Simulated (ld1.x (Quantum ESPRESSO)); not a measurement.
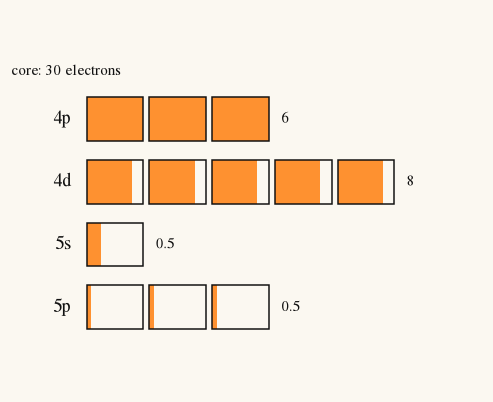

*The valence shells of the reference configuration: a box for each of the 2l + 1 orbitals, shaded by the share of the shell that is filled, with the electron count at the right.*

**Run report: Rh, pseudopotential generation (part 1 of 2)**

- system: rhodium (Rh, Z = 45), core [Ar] 3d10 4s2, reference valence 4p6 4d8 5s0.5 5p0.5, valence charge 15.
- method: TM potential, PBEsol, scalar-relativistic, made with ld1.x (Quantum ESPRESSO) 7.5

## The program's output
```
     Program LD1 v.7.5
     --------------------------- All-electron run ----------------------------

     Rh
     scalar relativistic calculation

     atomic number is 45.00
     dft =PBESOL   lsd =0 sic =0 latt =0  beta=0.20 tr2=1.0E-14
     Exchange-correlation= PBESOL
                           (   1   4  10   8   0   0   0)
     mesh =1233 r(mesh) =  98.82371 a.u. xmin = -7.00 dx = 0.01250
     1 Ry =  13.60569312 eV, c = 137.03599908

     n l     nl                  e(Ry)          e(Ha)          e(eV)
     1 0     1S 1( 2.00)     -1692.4079      -846.2039    -23026.3822
     2 0     2S 1( 2.00)      -245.4291      -122.7145     -3339.2324
     2 1     2P 1( 6.00)      -220.0022      -110.0011     -2993.2829
     3 0     3S 1( 2.00)       -43.8921       -21.9461      -597.1827
     3 1     3P 1( 6.00)       -35.5346       -17.7673      -483.4722
     4 0     4S 1( 2.00)        -6.1266        -3.0633       -83.3565
     4 1     4P 1( 6.00)        -3.7715        -1.8858       -51.3141
     3 2     3D 1(10.00)       -22.1606       -11.0803      -301.5105
     4 2     4D 1( 8.00)        -0.5040        -0.2520        -6.8579
     5 0     5S 1( 0.50)        -0.3646        -0.1823        -4.9604
     5 1     5P 1( 0.50)        -0.0948        -0.0474        -1.2900

     final scf error:  1.3E-15 reached in  29 iterations

     Etot =   -9563.324713 Ry,   -4781.662356 Ha, -130115.661276 eV

     Ekin =    9903.610210 Ry,    4951.805105 Ha,  134745.481333 eV
     Encl =  -23086.177770 Ry,  -11543.088885 Ha, -314103.450118 eV
     Eh   =    3891.341576 Ry,    1945.670788 Ha,   52944.399318 eV
     Exc  =    -272.098729 Ry,    -136.049365 Ha,   -3702.091808 eV

     normalization and overlap integrals

     s(1S/1S) =  1.000000  <r> =   0.0326  <r2> =    0.0014  r(max) =   0.0211
     s(2S/2S) =  1.000000  <r> =   0.1420  <r2> =    0.0238  r(max) =   0.1201
     s(2P/2P) =  1.000000  <r> =   0.1237  <r2> =    0.0187  r(max) =   0.0959
     s(3S/3S) =  1.000000  <r> =   0.3909  <r2> =    0.1749  r(max) =   0.3520
     s(3P/3P) =  1.000000  <r> =   0.3907  <r2> =    0.1774  r(max) =   0.3433
     s(4S/4S) =  1.000000  <r> =   0.9802  <r2> =    1.0897  r(max) =   0.8766
     s(4P/4P) =  1.000000  <r> =   1.0820  <r2> =    1.3441  r(max) =   0.9449
     s(3D/3D) =  1.000000  <r> =   0.3705  <r2> =    0.1641  r(max) =   0.2918
     s(4D/4D) =  1.000000  <r> =   1.5802  <r2> =    3.1111  r(max) =   1.1541
     s(5S/5S) =  1.000000  <r> =   3.2258  <r2> =   12.0631  r(max) =   2.6008
     s(5P/5P) =  1.000000  <r> =   5.0644  <r2> =   30.9534  r(max) =   3.7372

     ------------------------ End of All-electron run ------------------------

     --------------------- Generating NC pseudopotential ---------------------

      Generating local potential from pseudized AE potential:
      Matching radius rcloc =   1.0000

      Local pseudo, rcloc= 0.993 Estimated cut-off energy=    25.19 Ry

      Computing core charge for nlcc:

       r > 0.67 : true rho core
      Core charge pseudized with two Bessel functions
      Integrated core pseudo-charge :  16.24

      Wfc   5S  rcut= 1.856  Using Troullier-Martins method

      Wfc   4P  rcut= 1.213  Using Troullier-Martins method

      Wfc   4D  rcut= 1.856  Using Troullier-Martins method

      Wfc   4F  rcut= 1.482  Using Troullier-Martins method

     ------------------- End of pseudopotential generation -------------------

     --------------------------- All-electron run ----------------------------

     Rh
     scalar relativistic calculation

     atomic number is 45.00
     dft =PBESOL   lsd =0 sic =0 latt =0  beta=0.20 tr2=1.0E-14
     Exchange-correlation= PBESOL
                           (   1   4  10   8   0   0   0)
     mesh =1233 r(mesh) =  98.82371 a.u. xmin = -7.00 dx = 0.01250
     1 Ry =  13.60569312 eV, c = 137.03599908

     n l     nl                  e(Ry)          e(Ha)          e(eV)
     1 0     1S 1( 2.00)     -1692.4079      -846.2039    -23026.3822
     2 0     2S 1( 2.00)      -245.4291      -122.7145     -3339.2324
     2 1     2P 1( 6.00)      -220.0022      -110.0011     -2993.2829
     3 0     3S 1( 2.00)       -43.8921       -21.9461      -597.1827
     3 1     3P 1( 6.00)       -35.5346       -17.7673      -483.4722
     4 0     4S 1( 2.00)        -6.1266        -3.0633       -83.3565
     4 1     4P 1( 6.00)        -3.7715        -1.8858       -51.3141
     3 2     3D 1(10.00)       -22.1606       -11.0803      -301.5105
     4 2     4D 1( 8.00)        -0.5040        -0.2520        -6.8579
     5 0     5S 1( 0.50)        -0.3646        -0.1823        -4.9604
     5 1     5P 1( 0.50)        -0.0948        -0.0474        -1.2900

     final scf error:  1.3E-15 reached in  29 iterations

     Etot =   -9563.324713 Ry,   -4781.662356 Ha, -130115.661276 eV

     Ekin =    9903.610210 Ry,    4951.805105 Ha,  134745.481333 eV
     Encl =  -23086.177770 Ry,  -11543.088885 Ha, -314103.450118 eV
     Eh   =    3891.341576 Ry,    1945.670788 Ha,   52944.399318 eV
     Exc  =    -272.098729 Ry,    -136.049365 Ha,   -3702.091808 eV

     normalization and overlap integrals

     s(1S/1S) =  1.000000  <r> =   0.0326  <r2> =    0.0014  r(max) =   0.0211
     s(2S/2S) =  1.000000  <r> =   0.1420  <r2> =    0.0238  r(max) =   0.1201
     s(2P/2P) =  1.000000  <r> =   0.1237  <r2> =    0.0187  r(max) =   0.0959
     s(3S/3S) =  1.000000  <r> =   0.3909  <r2> =    0.1749  r(max) =   0.3520
     s(3P/3P) =  1.000000  <r> =   0.3907  <r2> =    0.1774  r(max) =   0.3433
     s(4S/4S) =  1.000000  <r> =   0.9802  <r2> =    1.0897  r(max) =   0.8766
     s(4P/4P) =  1.000000  <r> =   1.0820  <r2> =    1.3441  r(max) =   0.9449
     s(3D/3D) =  1.000000  <r> =   0.3705  <r2> =    0.1641  r(max) =   0.2918
     s(4D/4D) =  1.000000  <r> =   1.5802  <r2> =    3.1111  r(max) =   1.1541
     s(5S/5S) =  1.000000  <r> =   3.2258  <r2> =   12.0631  r(max) =   2.6008
     s(5P/5P) =  1.000000  <r> =   5.0644  <r2> =   30.9534  r(max) =   3.7372

     ------------------------ End of All-electron run ------------------------

     Computing logarithmic derivative in   1.98796
     Computing logarithmic derivative in   1.98796
     Computing the partial wave expansion
     R is outside the sphere for l=    0 j= 0.00
     R is outside the sphere for l=    1 j= 0.00
     R is outside the sphere for l=    2 j= 0.00
     R is outside the sphere for l=    3 j= 0.00

     ---------------------- Testing the pseudopotential ----------------------

     Rh
     scalar relativistic calculation

     atomic number is 45.00   valence charge is 15.00
     dft =PBESOL   lsd =0 sic =0 latt =0  beta=0.20 tr2=1.0E-14
     mesh =1233 r(mesh) =  98.82371 xmin = -7.00 dx = 0.01250

     n l     nl             e AE (Ry)        e PS (Ry)    De AE-PS (Ry)
     2 1     4P   1( 6.00)       -3.77152       -3.77157        0.00005
     3 2     4D   1( 8.00)       -0.50405       -0.50405        0.00000
     1 0     5S   1( 0.50)       -0.36458       -0.36458       -0.00000
     3 1     5P   1( 0.50)       -0.09481       -0.09672        0.00190

     eps = 6.6E-16  iter = 12

     Etot =   -9563.324713 Ry,   -4781.662356 Ha, -130115.661276 eV
     Etotps =  -219.390954 Ry,    -109.695477 Ha,   -2984.965990 eV

     Ekin =      71.828217 Ry,      35.914108 Ha,     977.272671 eV
     Encl =    -376.878167 Ry,    -188.439083 Ha,   -5127.688681 eV
     Ehrt =     139.653768 Ry,      69.826884 Ha,    1900.086312 eV
     Ecxc =     -79.249916 Ry,     -39.624958 Ha,   -1078.250043 eV
     (Ecc =     -57.033367 Ry,     -28.516684 Ha,    -775.978491 eV)
     Epseu=      25.255145 Ry,      12.627572 Ha,     343.613751 eV

     ---------------------- End of pseudopotential test ----------------------
```

## Output of the test run (extracts)
```
     ---------------------- Testing the pseudopotential ----------------------

     Rh
     scalar relativistic calculation

     atomic number is 45.00   valence charge is 15.00
     dft =PBESOL   lsd =0 sic =0 latt =0  beta=0.20 tr2=1.0E-14
     mesh =1233 r(mesh) =  98.82371 xmin = -7.00 dx = 0.01250

     n l     nl             e AE (Ry)        e PS (Ry)    De AE-PS (Ry)
     2 1     4P   1( 6.00)       -3.77152       -3.77157        0.00005
     3 2     4D   1( 8.00)       -0.50405       -0.50405        0.00000
     1 0     5S   1( 0.50)       -0.36458       -0.36458       -0.00000
     3 1     5P   1( 0.50)       -0.09481       -0.09672        0.00190

     eps = 5.9E-16  iter = 12

     Etot =   -9563.324713 Ry,   -4781.662356 Ha, -130115.661276 eV
     Etotps =  -219.390953 Ry,    -109.695477 Ha,   -2984.965987 eV

     Ekin =      71.828217 Ry,      35.914108 Ha,     977.272675 eV
     Encl =    -376.878167 Ry,    -188.439083 Ha,   -5127.688681 eV
     Ehrt =     139.653768 Ry,      69.826884 Ha,    1900.086311 eV
     Ecxc =     -79.249916 Ry,     -39.624958 Ha,   -1078.250043 eV
     (Ecc =     -57.033367 Ry,     -28.516684 Ha,    -775.978491 eV)
     Epseu=      25.255145 Ry,      12.627572 Ha,     343.613751 eV

     ---------------------- End of pseudopotential test ----------------------

     ---------------------- Testing the pseudopotential ----------------------

     Rh
     scalar relativistic calculation

     atomic number is 45.00   valence charge is 15.00
     dft =PBESOL   lsd =0 sic =0 latt =0  beta=0.20 tr2=1.0E-14
     mesh =1233 r(mesh) =  98.82371 xmin = -7.00 dx = 0.01250

     n l     nl             e AE (Ry)        e PS (Ry)    De AE-PS (Ry)
     2 1     4P   1( 6.00)       -3.70279       -3.70735        0.00455
     3 2     4D   1( 8.00)       -0.43753       -0.44086        0.00333
     1 0     5S   1( 1.00)       -0.31789       -0.31995        0.00206
     3 1     5P   1( 0.00)       -0.05850       -0.06431        0.00581  !

     eps = 2.4E-15  iter = 14

     Etot =   -9563.456827 Ry,   -4781.728413 Ha, -130117.458778 eV
     Etotps =  -219.521943 Ry,    -109.760971 Ha,   -2986.748186 eV
     dEtot_ae =      -0.132114 Ry
     dEtot_ps =      -0.130989 Ry,   Delta E=      -0.001125 Ry

     Ekin =      71.490713 Ry,      35.745357 Ha,     972.680709 eV
     Encl =    -377.769975 Ry,    -188.884988 Ha,   -5139.822357 eV
     Ehrt =     140.607811 Ry,      70.303905 Ha,    1913.066723 eV
     Ecxc =     -79.306084 Ry,     -39.653042 Ha,   -1079.014242 eV
     (Ecc =     -57.033367 Ry,     -28.516684 Ha,    -775.978491 eV)
     Epseu=      25.455593 Ry,      12.727796 Ha,     346.340982 eV

     ---------------------- End of pseudopotential test ----------------------

     ---------------------- Testing the pseudopotential ----------------------

     Rh
     scalar relativistic calculation

     atomic number is 45.00   valence charge is 15.00
     dft =PBESOL   lsd =0 sic =0 latt =0  beta=0.20 tr2=1.0E-14
     mesh =1233 r(mesh) =  98.82371 xmin = -7.00 dx = 0.01250

     n l     nl             e AE (Ry)        e PS (Ry)    De AE-PS (Ry)
     2 1     4P   1( 6.00)       -4.26980       -4.27564        0.00584  !
     3 2     4D   1( 8.00)       -0.99860       -1.00478        0.00618  !
     1 0     5S   1( 0.00)       -0.78932       -0.80027        0.01095  !
     3 1     5P   1( 0.00)       -0.44685       -0.46490        0.01805  !

     eps = 2.4E-16  iter =  9

     Etot =   -9562.908409 Ry,   -4781.454204 Ha, -130109.997170 eV
     Etotps =  -218.967309 Ry,    -109.483655 Ha,   -2979.202013 eV
     dEtot_ae =       0.416304 Ry
     dEtot_ps =       0.423644 Ry,   Delta E=      -0.007340 Ry

     Ekin =      72.168752 Ry,      36.084376 Ha,     981.905892 eV
     Encl =    -369.421078 Ry,    -184.710539 Ha,   -5026.229826 eV
     Ehrt =     132.360102 Ry,      66.180051 Ha,    1800.850933 eV
     Ecxc =     -78.963497 Ry,     -39.481749 Ha,   -1074.353112 eV
     (Ecc =     -57.033367 Ry,     -28.516684 Ha,    -775.978491 eV)
     Epseu=      24.888412 Ry,      12.444206 Ha,     338.624100 eV

     ---------------------- End of pseudopotential test ----------------------

     ---------------------- Testing the pseudopotential ----------------------

     Rh
     scalar relativistic calculation

     atomic number is 45.00   valence charge is 15.00
     dft =PBESOL   lsd =0 sic =0 latt =0  beta=0.20 tr2=1.0E-14
     mesh =1233 r(mesh) =  98.82371 xmin = -7.00 dx = 0.01250

     n l     nl             e AE (Ry)        e PS (Ry)    De AE-PS (Ry)
     2 1     4P   1( 6.00)       -5.23197       -5.23866        0.00669  !
     3 2     4D   1( 7.00)       -1.89154       -1.89834        0.00680  !
     1 0     5S   1( 0.00)       -1.44012       -1.44012        0.00000
     3 1     5P   1( 0.00)       -1.00206       -1.02655        0.02450  !

     eps = 1.0E-14  iter =  9

     Etot =   -9561.474493 Ry,   -4780.737246 Ha, -130090.487750 eV
     Etotps =  -217.526827 Ry,    -108.763414 Ha,   -2959.603256 eV
     dEtot_ae =       1.850220 Ry
     dEtot_ps =       1.864126 Ry,   Delta E=      -0.013906 Ry

     Ekin =      70.411513 Ry,      35.205756 Ha,     957.997433 eV
     Encl =    -354.509503 Ry,    -177.254751 Ha,   -4823.347504 eV
     Ehrt =     119.633330 Ry,      59.816665 Ha,    1627.694381 eV
     Ecxc =     -78.086620 Ry,     -39.043310 Ha,   -1062.422586 eV
     (Ecc =     -57.033367 Ry,     -28.516684 Ha,    -775.978491 eV)
     Epseu=      25.024452 Ry,      12.512226 Ha,     340.475020 eV

     ---------------------- End of pseudopotential test ----------------------

     ---------------------- Testing the pseudopotential ----------------------

     Rh
     scalar relativistic calculation

     atomic number is 45.00   valence charge is 15.00
     dft =PBESOL   lsd =0 sic =0 latt =0  beta=0.20 tr2=1.0E-14
     mesh =1233 r(mesh) =  98.82371 xmin = -7.00 dx = 0.01250

     n l     nl             e AE (Ry)        e PS (Ry)    De AE-PS (Ry)
     2 1     4P   1( 6.00)       -7.51166       -7.52262        0.01096  !
     3 2     4D   1( 5.00)       -4.01052       -4.01932        0.00880  !
     1 0     5S   1( 0.00)       -2.97360       -2.97360        0.00000
     3 1     5P   1( 0.00)       -2.37251       -2.41575        0.04324  !

     eps = 2.7E-16  iter =  9

     Etot =   -9555.637451 Ry,   -4777.818726 Ha, -130011.070758 eV
     Etotps =  -211.673789 Ry,    -105.836895 Ha,   -2879.968616 eV
     dEtot_ae =       7.687261 Ry
     dEtot_ps =       7.717164 Ry,   Delta E=      -0.029903 Ry

     Ekin =      64.328940 Ry,      32.164470 Ha,     875.239817 eV
     Encl =    -318.089135 Ry,    -159.044567 Ha,   -4327.823151 eV
     Ehrt =      92.633461 Ry,      46.316731 Ha,    1260.342447 eV
     Ecxc =     -75.848430 Ry,     -37.924215 Ha,   -1031.970459 eV
     (Ecc =     -57.033367 Ry,     -28.516684 Ha,    -775.978491 eV)
     Epseu=      25.301374 Ry,      12.650687 Ha,     344.242731 eV

     ---------------------- End of pseudopotential test ----------------------
```

(Continued in part 2.) Outcome of the run: generated, with a ghost state.

Cost: the run behind this took 2 s of wall time on one thread (processor not recorded).
